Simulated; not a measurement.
# V2O5: properties of a relaxed candidate, part 2 of 3

This session takes a relaxed cell of V2O5 and sets out to see how the gap depends on the functional.

DFT PBE, scalar-relativistic, plane waves, PAW. Earlier steps stand in the parts before.

## 4. Eigenvalues a small step from each edge (r2SCAN)

Input file input.yaml:

```yaml
crystal:
  lattice:
    - [5.8995046092, 0.0, 0.0]
    - [-2.9497523046, 5.1091208613, 0.0]
    - [0.0, 0.0, 4.860224977]
  atoms:
    - { symbol: V, position: [0.3333333333, 0.6666666667, 0.3806826199] }
    - { symbol: V, position: [0.6666666667, 0.3333333333, 0.3806826199] }
    - { symbol: O, position: [0.3333333333, 0.6666666667, 0.0541274032] }
    - { symbol: O, position: [0.0, 0.5, 0.4897980747] }
    - { symbol: O, position: [0.5, 0.5, 0.4897980747] }
    - { symbol: O, position: [0.5, 0.0, 0.4897980747] }
    - { symbol: O, position: [0.6666666667, 0.3333333333, 0.0541274032] }
basis:
  ecutwfc: 500
kpoints:
  mp_grid: { grid: [6, 6, 6] }
hamiltonian:
  xc: r2scan
scf:
  occupations: { method: gaussian, width: 0.02 }
output:
  forces: false
  stress: false
  eigenvalues: true
  eigenstates:
    kpoints:
      - [0.0, 0.5, 0.5]
      - [0.018778706, 0.490610647, 0.5]
      - [-0.018778706, 0.509389353, 0.5]
      - [0.0, 0.516262837, 0.5]
      - [0.0, 0.483737163, 0.5]
      - [0.0, 0.5, 0.515470577]
      - [0.0, 0.5, 0.484529423]
      - [0.013278551, 0.504860287, 0.5]
      - [-0.013278551, 0.495139713, 0.5]
      - [0.013278551, 0.493360725, 0.51093935]
      - [-0.013278551, 0.506639275, 0.48906065]
      - [0.0, 0.511499562, 0.51093935]
      - [0.0, 0.488500438, 0.48906065]
      - [0.010841891, 0.503968408, 0.508931942]
      - [-0.010841891, 0.496031592, 0.491068058]
      - [0.333333, 0.333333, 0.0]
      - [0.352111706, 0.323943647, 0.0]
      - [0.314554294, 0.342722353, 0.0]
      - [0.333333, 0.349595837, 0.0]
      - [0.333333, 0.317070163, 0.0]
      - [0.333333, 0.333333, 0.015470577]
      - [0.333333, 0.333333, -0.015470577]
      - [0.346611551, 0.338193287, 0.0]
      - [0.320054449, 0.328472713, 0.0]
      - [0.346611551, 0.326693725, 0.01093935]
      - [0.320054449, 0.339972275, -0.01093935]
      - [0.333333, 0.344832562, 0.01093935]
      - [0.333333, 0.321833438, -0.01093935]
      - [0.344174891, 0.337301408, 0.008931942]
      - [0.322491109, 0.329364592, -0.008931942]
    e_range: [-4.611358, 4.611358]
checkpoint:
  read: start.run
  write: ck
  compress: false
  write_wavefunctions: false
  write_every: 100000
```

Run with:

```
$ dft run input.yaml --threads 1 --pin off --max-ram 2560MiB --backend cpu --events-out ev --progress --plain --runs-dir out
```

What it wrote (excerpt; [...] marks lines left out):

```text
[...]
NSCF: frozen V_eff on 30 k-points
SCF converged after 2 iterations
Free energy (F): -8681.062951 eV
[...]
E sigma→0 (E₀):  -8681.062951 eV
Fermi energy:    0.429698 eV
[...]
--- Band table (eV; the first three rows and the last of 28) ---
[...]
```

Wall time 28 s (1 thread of Arm Neoverse V2, shared host); peak memory 0.6 GiB.

The search puts the valence top at k = (0.000, 0.500, 0.500) and the conduction bottom at (0.333, 0.333, 0.000), 3.11 eV apart.

Effective masses from the curvature, by central differences over 0.02 1/Å, in electron masses along Cartesian directions (n/a: flat, of the wrong sign, or not an extremum):

| carrier | band | x | y | z | [110] | [101] | [011] | [111] |
| --- | --- | --- | --- | --- | --- | --- | --- | --- |
| hole | 28 | n/a | 14.12 | 2.34 | 19.73 | 4.37 | 4.02 | 5.68 |
| electron | 29 | 1.91 | 1.91 | 5.91 | 1.91 | 2.88 | 2.89 | 2.46 |

## 5. The same geometry with PBE+U

Input file input.yaml:

```yaml
crystal:
  lattice:
    - [5.8995046092, 0.0, 0.0]
    - [-2.9497523046, 5.1091208613, 0.0]
    - [0.0, 0.0, 4.860224977]
  atoms:
    - { symbol: V, position: [0.3333333333, 0.6666666667, 0.3806826199] }
    - { symbol: V, position: [0.6666666667, 0.3333333333, 0.3806826199] }
    - { symbol: O, position: [0.3333333333, 0.6666666667, 0.0541274032] }
    - { symbol: O, position: [0.0, 0.5, 0.4897980747] }
    - { symbol: O, position: [0.5, 0.5, 0.4897980747] }
    - { symbol: O, position: [0.5, 0.0, 0.4897980747] }
    - { symbol: O, position: [0.6666666667, 0.3333333333, 0.0541274032] }
basis:
  ecutwfc: 420
kpoints:
  mp_grid: { grid: [6, 6, 6] }
  band_path:
    path:
      - [[0.0, 0.0, 0.0], [0.5, 0.0, 0.0], [0.33333333, 0.33333333, 0.0], [0.0, 0.0, 0.0], [0.0, 0.0, 0.5], [0.5, 0.0, 0.5], [0.33333333, 0.33333333, 0.5], [0.0, 0.0, 0.5]]
      - [[0.5, 0.0, 0.5], [0.5, 0.0, 0.0]]
      - [[0.33333333, 0.33333333, 0.5], [0.33333333, 0.33333333, 0.0]]
    npoints: 14
hamiltonian:
  xc: pbe
  hubbard: { sites: [{ species: V, l: d, u_eff: 3.25 }] }
scf:
  occupations: { method: gaussian, width: 0.02 }
  n_extra_bands: 17
output:
  forces: true
  stress: true
  eigenvalues: true
  populations: true
  dos: { projected: true, de: 0.02, nscf_kmesh: { grid: [9, 9, 9] } }
  bader: true
```

Run with:

```
$ dft run input.yaml --threads 1 --pin off --max-ram 2560MiB --backend cpu --events-out ev --progress --plain --runs-dir out
```

What it wrote:

```text
Warning: RAYON_NUM_THREADS=1 ignored (pool sized by the plan → 1); use --threads N
V: projections on atomic orbitals take those of the free atom [Ne] 3s2 3p6 3d3 4s2, of charge +0.00 (hamiltonian.pseudopotentials.projection_atoms); the dataset's partial waves leave at most 5.8e-7 of an orbital's norm unspanned inside its sphere
O: projections on atomic orbitals take those of the free atom [He] 2s2 2p4, of charge +0.00 (hamiltonian.pseudopotentials.projection_atoms); the dataset's partial waves leave at most 1.9e-8 of an orbital's norm unspanned inside its sphere
scf.n_extra_bands = 17 over 28 filled bands (N_el = 56.0): the run solves 45 bands
Engine: dft, aarch64-unknown-linux-gnu
Pseudopotentials: kind: paw
Pseudopotential: V, paw, valence charge 13, recommended cutoff 420 eV (normal), V.paw
Pseudopotential: O, paw, valence charge 6, recommended cutoff 420 eV (normal), O.paw
Functional definition: PBE
  parameter kappa = 0.804
  parameter beta = 0.06672455060314922
  exchange = pbe_x(kappa = kappa, mu = beta*pi^2/3)
  correlation = pbe_c(beta = beta)
Crystal: 7 atoms, lattice volume = 146.493 Å³
Basis set: ecut = 420 eV, 2813 PW (Γ), exchange–correlation on 80×80×72 points (8 copies of the dense FFT grid, shifted against one another)
Bands: 45, of which v1, the nominal top of the filled ones, is band 28 counted from 1 (27 counted from 0)
Symmetry: 12 space group operations
Space group: P6mm (ITA 183), of the structure as read, at distance tolerance 5.3e-5 Å
k-points: 28 of 216 (time reversal used)
Non-local potential: V, projectors of the file, l = 0: 3, l = 1: 2, l = 2: 3, l = 3: 1
Non-local potential: O, projectors of the file, l = 0: 2, l = 1: 2, l = 2: 1
PAW form: soft (Blöchl's): semilocal exchange-correlation on the pseudo side does not see the compensation charge
PAW one-centre angular grid: V, 590 points (default); XC on 64 Gauss nodes
PAW one-centre angular grid: O, 110 points (default); XC on 64 Gauss nodes
Initial density: superposition of atomic densities (chi_scale 0.1, normalization cell, long waves of neutral atoms under a Hubbard term (reshape's long-wave potential 0.05 eV rms, cloud 2.19 Å wide))
Initial wavefunctions: pseudopotential atomic-orbital guess
Functional: x = pbe(κ = 0.804, μ = 0.2195149727645171), c = pbe(β = 0.06672455060314922)
SCF iter   1: F=—  HF=-8660.867088 eV  |F-HF|=—  |Δ(HF+E_count)|=         —  Δρ=6.88e-2  dr2=9.60e0  ethr=3.10e-3  ⟨swp⟩=6.0  Hψ=4664  notcnv=0  defer=154
preconditioner: auto → Resta (q_TF=auto, 2.324 Å⁻¹)  ε∞=3.1  [insulator: Δε(μ)=2.662 eV  Ē_g=13.254 eV  σ=0.020 eV  W_gap=1.00  n_scr=26 (ndim 8)  ℏωp=19.4 eV  f_vac=0.290  D(μ)=0.00/eV (n_scr^D=0)  ε∞_Penn≈3.1]
SCF iter   2: F=—  HF=-8660.055507 eV  |F-HF|=—  |Δ(HF+E_count)|=   8.12e-1  Δρ=7.37e-2  dr2=8.21e0  ethr=3.10e-3  ⟨swp⟩=3.0  Hψ=2502  notcnv=0  defer=316
SCF iter   3: F=—  HF=-8659.073421 eV  |F-HF|=—  |Δ(HF+E_count)|=   9.82e-1  Δρ=3.49e-2  dr2=2.17e0  ethr=3.10e-3  ⟨swp⟩=2.7  Hψ=2174  notcnv=0  defer=296
SCF iter   4: F=—  HF=-8658.854097 eV  |F-HF|=—  |Δ(HF+E_count)|=   2.19e-1  Δρ=1.56e-2  dr2=3.91e-1  ethr=3.10e-3  ⟨swp⟩=2.0  Hψ=1604  notcnv=0  defer=296
SCF iter   5: F=—  HF=-8658.798941 eV  |F-HF|=—  |Δ(HF+E_count)|=   5.52e-2  Δρ=5.56e-3  dr2=5.31e-2  ethr=6.99e-4  ⟨swp⟩=2.0  Hψ=1618  notcnv=0  defer=299
SCF iter   6: F=—  HF=-8658.803035 eV  |F-HF|=—  |Δ(HF+E_count)|=   4.09e-3  Δρ=1.52e-3  dr2=8.31e-3  ethr=9.48e-5  ⟨swp⟩=2.6  Hψ=1680  notcnv=0  defer=301
SCF iter   7: F=—  HF=-8658.805840 eV  |F-HF|=—  |Δ(HF+E_count)|=   2.81e-3  Δρ=5.99e-4  dr2=9.86e-4  ethr=1.48e-5  ⟨swp⟩=2.1  Hψ=1416  notcnv=0  defer=301
SCF iter   8: F=—  HF=-8658.806199 eV  |F-HF|=—  |Δ(HF+E_count)|=   3.59e-4  Δρ=9.80e-5  dr2=2.07e-5  ethr=1.76e-6  ⟨swp⟩=2.0  Hψ=1426  notcnv=0  defer=301
SCF iter   9: F=—  HF=-8658.806149 eV  |F-HF|=—  |Δ(HF+E_count)|=   4.96e-5  Δρ=7.63e-5  dr2=9.64e-6  ethr=3.69e-8  ⟨swp⟩=2.0  Hψ=1651  notcnv=0  defer=301
SCF iter  10: F=-8658.806140 eV  HF=-8658.806140 eV  |F-HF|=4.91e-7  |Δ(HF+E_count)|=   9.01e-6  Δρ=9.18e-6  dr2=8.23e-8  ethr=1.79e-10  ⟨swp⟩=10.9  Hψ=6863  notcnv=0
SCF 1 converged in 10 iterations: F = -8658.806140 eV  dr2 = 8.23e-8
NSCF: frozen V_eff on 129 k-points
NSCF: frozen V_eff on 60 k-points
SCF converged after 10 iterations
Free energy (F): -8658.806140 eV
Harris-Foulkes:  -8658.806140 eV  (|F-HF|=4.91e-7)
Internal energy: -8658.806140 eV  (E = F + TS)
E sigma→0 (E₀):  -8658.806140 eV
Fermi energy:    0.871194 eV
--- Per-component energies (eV) ---
  E_band       = -958.046948
  E_kinetic    = 1539.093961
  E_local      = -7832.835730  (includes V_loc(G=0)·N_el)
  E_nonlocal   = 136.959375
  E_hartree    = 3276.226720
  E_xc         = -625.631118
  E_vxc        = -795.255190  (∫ρ·V_xc dr)
  E_hubbard    = 7.038129  (on-site DFT+U / exact-exchange correction)
  E_vhub       = 3.601964  (the Hubbard potential's part of the band-sum identity)
  E_paw        = -3008.003677  (= ΣΔE_a)
  E_vpaw       = -562.078073  (= ΣTr[D̂ρ^β])
  E_aug_tail   = 0.012613  (compensation charges beyond the density's cutoff)
  E_ewald      = -2151.666413
  E_smearing   = -0.000000  (= −TS)
  E_closure    = -0.000000  (closes the sum)
  Σ components = -8658.806140   (vs F -8658.806140, Δ=0.00e0)
--- Forces (eV/Å), atoms counted from 1 ---
  atom   1  V      0.00000000     0.00000000    -0.01440529
  atom   2  V      0.00000000    -0.00000000    -0.01440529
  atom   3  O     -0.00000000    -0.00000000    -0.08271294
  atom   4  O      0.00000000     0.00000000     0.06466702
  atom   5  O      0.00000000     0.00000000     0.06466702
  atom   6  O      0.00000000     0.00000000     0.06466702
  atom   7  O     -0.00000000     0.00000000    -0.08271294
  max |Σ_I F_I| component: 2.35e-4 eV/Å
--- Stress (GPa, compression-positive) ---
        0.581095       0.000000       0.000000
        0.000000       0.581095       0.000000
        0.000000       0.000000       0.446000
  P = ⅓ Tr σ = 0.5361 GPa (5.361 kbar)
--- Band table (eV; the first three rows and the last of 28) ---
  k-point 0: bands = ["-64.5516", "-64.5456", "-38.5271", "-38.5181", "-38.4774", "-38.4774", "-38.4011", "-38.4011", "-17.0955", "-16.5069", "-16.5069", "-15.8320", "-15.8100", "-4.2365", "-4.2365", "-4.0021", "-2.9370", "-2.9370", "-2.8718", "-2.7658", "-2.7658", "-2.1170", "-2.0346", "-1.4700", "-1.4700", "-1.2271", "-1.2271", "-0.8322", "2.8997", "2.8997", "3.7380", "3.7380", "3.7467", "3.7467", "4.2327", "5.4888", "5.9636", "5.9636", "6.2240", "11.0654", "11.0654", "11.1434", "12.1539", "12.2382", "12.2382"]
  k-point 1: bands = ["-64.5516", "-64.5456", "-38.5273", "-38.5183", "-38.4774", "-38.4774", "-38.4011", "-38.4011", "-17.0834", "-16.5066", "-16.5066", "-15.8373", "-15.8011", "-4.2425", "-4.2425", "-3.9915", "-3.1731", "-3.0107", "-3.0107", "-2.7755", "-2.7755", "-2.2697", "-1.7608", "-1.4468", "-1.4468", "-1.1230", "-1.1230", "-0.8317", "2.9041", "2.9041", "3.7155", "3.7155", "3.7495", "3.7495", "4.5084", "5.5413", "5.9581", "5.9581", "6.4360", "10.3168", "11.0986", "11.0986", "11.8676", "12.3644", "12.3644"]
  k-point 2: bands = ["-64.5516", "-64.5457", "-38.5277", "-38.5186", "-38.4773", "-38.4773", "-38.4011", "-38.4011", "-17.0588", "-16.5061", "-16.5061", "-15.8483", "-15.7833", "-4.2542", "-4.2542", "-3.9650", "-3.5558", "-3.1383", "-3.1383", "-2.7934", "-2.7934", "-2.5555", "-1.4357", "-1.4014", "-1.4014", "-0.9324", "-0.9324", "-0.8307", "2.9137", "2.9137", "3.6689", "3.6689", "3.7548", "3.7548", "5.0567", "5.7068", "5.9474", "5.9474", "6.9591", "9.0010", "11.1789", "11.1789", "12.2671", "12.7203", "12.7203"]
  k-point 27: bands = ["-64.5485", "-64.5485", "-38.5238", "-38.5238", "-38.4815", "-38.4390", "-38.4390", "-38.3971", "-16.7826", "-16.7826", "-16.5104", "-15.8110", "-15.8110", "-4.1903", "-4.1903", "-4.1728", "-3.5221", "-3.4271", "-3.4271", "-2.6743", "-2.3888", "-2.3888", "-1.7423", "-1.7423", "-1.4326", "-0.8400", "-0.8400", "-0.6136", "2.4543", "3.4512", "3.4512", "3.5640", "4.4404", "4.5113", "4.5113", "5.6358", "6.0106", "6.0106", "8.4610", "9.0194", "9.9073", "9.9073", "10.5854", "10.5854", "13.7694"]
Occupation matrices written to <dir>
--- Löwdin populations: 7 sites ---
  site symbol       q [e]
     0      V     11.5131
     1      V     11.5131
     2      O      6.4050
     3      O      6.6493
     4      O      6.6493
     5      O      6.6493
     6      O      6.4050
  spilling = 0.003853 (of n_electrons = 56.000000)
--- Bader charges: 7 sites ---
  site symbol  charge [e]  shift [e]
     0      V      2.2467     0.0109
     1      V      2.2467     0.0109
     2      O     -0.7189     0.0052
     3      O     -1.0185     0.0038
     4      O     -1.0185     0.0038
     5      O     -1.0185     0.0038
     6      O     -0.7189     0.0052
  estimated error of the sums over rays = 5.8e-4 e
```

It took 2.4 min on 1 thread of Arm Neoverse V2, shared host; peak memory 0.93 GiB.

Site by site:

| atom | Löwdin electrons | Bader charge (e) | Bader volume (Å³) |
| --- | --- | --- | --- |
| V1 | 11.51 | +2.25 | 8.2 |
| V2 | 11.51 | +2.25 | 8.2 |
| O3 | 6.41 | -0.72 | 20.0 |
| O4 | 6.65 | -1.02 | 18.5 |
| O5 | 6.65 | -1.02 | 18.5 |
| O6 | 6.65 | -1.02 | 18.5 |
| O7 | 6.41 | -0.72 | 20.0 |

The Löwdin counts miss 0.22 of the 56 electrons, which the atomic orbitals do not span, so they are no charges.

bands.tsv at the labelled points (eV, zero at the valence-band top; the bands nearest the gap):

```tsv
point	band 25	band 26	band 27	band 28	band 29	band 30	band 31	band 32
Γ	-0.86	-0.62	-0.62	-0.22	3.51	3.51	4.35	4.35
M	-0.79	-0.73	-0.62	-0.29	3.05	3.62	4.18	4.33
K	-0.84	-0.71	-0.71	-0.30	2.96	3.97	3.97	4.18
Γ	-0.86	-0.62	-0.62	-0.22	3.51	3.51	4.35	4.35
A	-0.71	-0.24	-0.24	-0.22	3.53	3.53	4.25	4.25
L	-0.63	-0.33	-0.16	0.00	3.16	3.69	4.18	4.38
H	-0.82	-0.23	-0.23	-0.01	3.06	4.06	4.06	4.17
A	-0.71	-0.24	-0.24	-0.22	3.53	3.53	4.25	4.25
L	-0.63	-0.33	-0.16	0.00	3.16	3.69	4.18	4.38
M	-0.79	-0.73	-0.62	-0.29	3.05	3.62	4.18	4.33
H	-0.82	-0.23	-0.23	-0.01	3.06	4.06	4.06	4.17
K	-0.84	-0.71	-0.71	-0.30	2.96	3.97	3.97	4.18
```

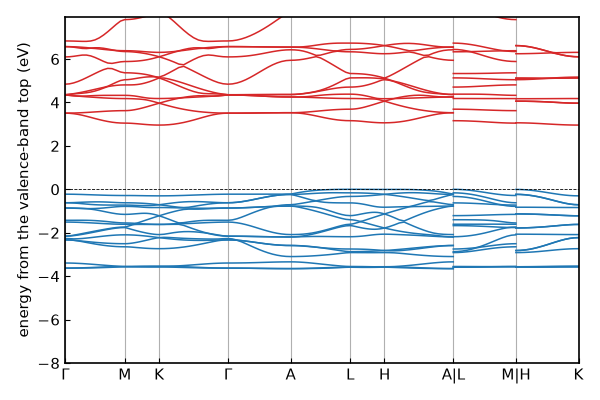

Bands along the path; filled bands blue, empty bands red. Deeper bands lie below the window drawn.

States per cell in windows of 1 eV, from dos.tsv and pdos.tsv (zero at the valence-band top):

| from | to | total | V 3d | O 2p |
| --- | --- | --- | --- | --- |
| -3 | -2 | 7.79 | 2.16 | 5.46 |
| -2 | -1 | 6.81 | 1.22 | 5.34 |
| -1 | 0 | 9.11 | 0.63 | 8.31 |
| 0 | 1 | 0.15 | 0.01 | 0.15 |
| 1 | 2 | 0.00 | 0.00 | 0.00 |
| 2 | 3 | 0.09 | 0.07 | 0.02 |
| 3 | 4 | 3.90 | 2.95 | 0.82 |
| 4 | 5 | 7.47 | 4.98 | 2.05 |
| 5 | 6 | 3.03 | 1.86 | 0.92 |
| 6 | 7 | 5.63 | 3.08 | 1.96 |
| 7 | 8 | 1.05 | 0.09 | 0.08 |

Below -3 eV lie 32 or so more states.

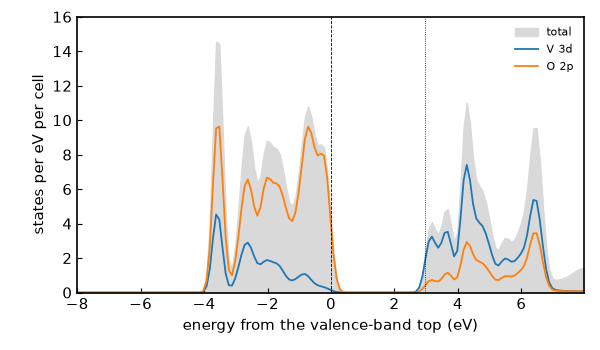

Total and projected density of states, smoothed over about 0.40 eV. The dotted line marks the lowest empty level found on the path.

(Continued in part 3 of 3.)
